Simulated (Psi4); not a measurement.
# CsF (SMILES [F][Cs]) at DSD-PBEP86/def2-TZVPP (core potential, density fitting for correlation)

Aim: the vertical ionisation energy of CsF at DSD-PBEP86/def2-TZVPP (core potential, density fitting for correlation), from 2 runs. 

The results are computed with Psi4 1.11.

**1. Starting point**

The species is CsF (2 atoms), meant as a singlet with charge 0. As SMILES, `[F][Cs]`. Geometry: the measured bond length.

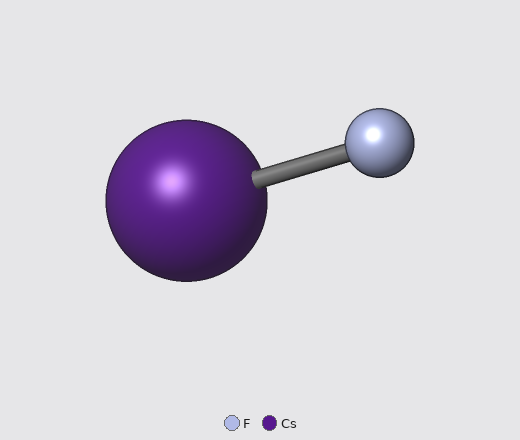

Viewed from a chosen angle; fluorine light blue, caesium purple.

**2. The energy at DSD-PBEP86/def2-TZVPP (core potential, density fitting for correlation)**

Input file input.in:

```
memory 1.6 GB

molecule molecule1 {
  0 1
  F
  Cs 1 r2

  r2 = 2.345351
  units angstrom
  symmetry c1
}

set {
  basis                def2-TZVPP
  puream               true
  e_convergence        1e-09
  d_convergence        1e-08
  scf_type             pk
  dft_radial_points    99
  dft_spherical_points 590
  num_frozen_docc      1
}

energy_value = energy('dsd-pbep86')
print_variables()
```

The run is started by

```sh
psi4 -n 1 input.in input.out
```

input.out:

```text
[...]
    !!!  WARNING: ECP capability is in beta. Please check occupations closely.  !!!
[...]
  Running in c1 symmetry.
[...]
  Nuclear repulsion =   18.275880268782796
[...]
  Multiplicity = 1
[...]
  Nalpha       = 9
  Nbeta        = 9
[...]
    Number of basis functions: 67
[...]
   @RKS iter   1:  -119.54434226689776   -8.14836e-01   8.53467e-03 ADIIS/DIIS
[...]
   @RKS iter  10:  -119.67300555907950   -1.32161e-12   2.82633e-09 DIIS
[...]
    Orbital Energies [Eh]
    ---------------------
    Doubly Occupied:
       1A    -25.502943     2A     -1.221352     3A     -1.170627
       4A     -0.600538     5A     -0.600538     6A     -0.597301
       7A     -0.360154     8A     -0.360154     9A     -0.344796
[...]
  @RKS Final Energy:  -119.67300555907950
   => Energetics <=
    Nuclear Repulsion Energy =             18.2758802687827959
    One-Electron Energy =                -211.5648297664300514
    Two-Electron Energy =                  77.5697659025108379
    DFT Exchange-Correlation Energy =      -3.9538219639430796
    Empirical Dispersion Energy =           0.0000000000000000
    VV10 Nonlocal Energy =                  0.0000000000000000
    Total Energy =                       -119.6730055590794990
[...]
 Multipole Moments:
 ------------------------------------------------------------------------------------
     Multipole            Electronic (a.u.)      Nuclear  (a.u.)        Total (a.u.)
 ------------------------------------------------------------------------------------
 L = 1.  Multiply by 2.5417464519 to convert [e a0] to [Debye]
 Dipole X            :         -0.0000000            0.0000000           -0.0000000
 Dipole Y            :         -0.0000000            0.0000000           -0.0000000
 Dipole Z            :         33.0864314          -29.9110066            3.1754248
 Magnitude           :                                                    3.1754248
[...]
```

Wall time 4.8 s (1 thread of Intel Xeon Platinum 8488C (Sapphire Rapids), shared host); peak memory 0.43 GiB.

**3. The doublet cation, same level**

Input file csf.dat:

```
memory 1600 mb

molecule system {
  1 2
  F      0.000000     0.000000     0.000000
  Cs     0.000000     0.000000     2.345351
  units angstrom
  symmetry c1
}

set {
  basis def2-TZVPP
  reference uks
  puream true
  e_convergence 1e-09
  d_convergence 1e-08
  scf_type pk
  dft_radial_points 99
  dft_spherical_points 590
  num_frozen_docc 1
  maxiter 200
}

e_tot, wfn = energy('dsd-pbep86', return_wfn=True)
```

The run is started by

```sh
psi4 -i csf.dat -o csf.out -n 1
```

csf.out:

```text
[...]
    !!!  WARNING: ECP capability is in beta. Please check occupations closely.  !!!
[...]
  Running in c1 symmetry.
[...]
  Nuclear repulsion =   18.275880268782796
[...]
  Multiplicity = 2
[...]
  Nalpha       = 9
  Nbeta        = 8
[...]
    Number of basis functions: 67
[...]
   @UKS iter   1:  -119.27671383524419   -5.47208e-01   4.04659e-03 DIIS/ADIIS
[...]
   @UKS iter  12:  -119.36895913173107   -1.81899e-12   4.66405e-09 DIIS
[...]
   @S^2 Observed:                7.544170243E-01
[...]
    Orbital Energies [Eh]
    ---------------------
    Alpha Occupied:
       1A    -26.049813     2A     -1.745325     3A     -1.424411
       4A     -0.997149     5A     -0.866895     6A     -0.866895
       7A     -0.815514     8A     -0.815514     9A     -0.788548
    Alpha Virtual:
      10A     -0.142722    11A     -0.090220    12A     -0.090220
      13A     -0.089173    14A     -0.082516    15A     -0.082516
      16A     -0.074670    17A     -0.074670    18A     -0.064257
      19A     -0.049124    20A     -0.026192    21A     -0.026191
      22A     -0.025023    23A     -0.025023    24A     -0.006228
      25A      0.179441    26A      0.179441    27A      0.203195
[...]
  @UKS Final Energy:  -119.36895913173107
   => Energetics <=
    Nuclear Repulsion Energy =             18.2758802687827959
    One-Electron Energy =                -205.0557215022446371
    Two-Electron Energy =                  71.2586097136797463
    DFT Exchange-Correlation Energy =      -3.8477276119489883
    Empirical Dispersion Energy =           0.0000000000000000
    VV10 Nonlocal Energy =                  0.0000000000000000
    Total Energy =                       -119.3689591317310743
[...]
 Multipole Moments:
 ------------------------------------------------------------------------------------
     Multipole            Electronic (a.u.)      Nuclear  (a.u.)        Total (a.u.)
 ------------------------------------------------------------------------------------
 L = 1.  Multiply by 2.5417464519 to convert [e a0] to [Debye]
 Dipole X            :         -0.0000002            0.0000000           -0.0000002
 Dipole Y            :         -0.0000000            0.0000000           -0.0000000
 Dipole Z            :         30.4087686          -29.9110066            0.4977620
 Magnitude           :                                                    0.4977620
[...]
```

Run time: 6 s. Hardware: 1 thread of Intel Xeon Platinum 8488C (Sapphire Rapids), shared host; peak memory 0.43 GiB.

**4. Summary of results**

Level: DSD-PBEP86/def2-TZVPP (core potential, density fitting for correlation), 1 core orbital frozen.

| quantity | value |
| --- | --- |
| singlet CsF: total energy | -119.88709 Eh |
| singlet CsF: HOMO energy (SCF part's orbitals) | -9.38 eV |
| singlet CsF: LUMO energy (SCF part's orbitals) | -0.22 eV |
| singlet CsF: HOMO–LUMO gap (SCF part's orbitals) | 9.16 eV |
| doublet cation: total energy | -119.54286 Eh |
| doublet cation: HOMO energy (SCF part's orbitals) (highest over α and β) | -21.46 eV |
| doublet cation: LUMO energy (SCF part's orbitals) (lowest over α and β) | -7.61 eV |
| doublet cation: ⟨S²⟩ | 0.754 |
| vertical ionisation energy (to the doublet cation) | 9.367 eV |

In words: Removing an electron at fixed nuclei costs 9.37 eV (216 kcal/mol). −ε(HOMO) before ionisation, 9.38 eV, is 0.02 eV above this ionisation energy.
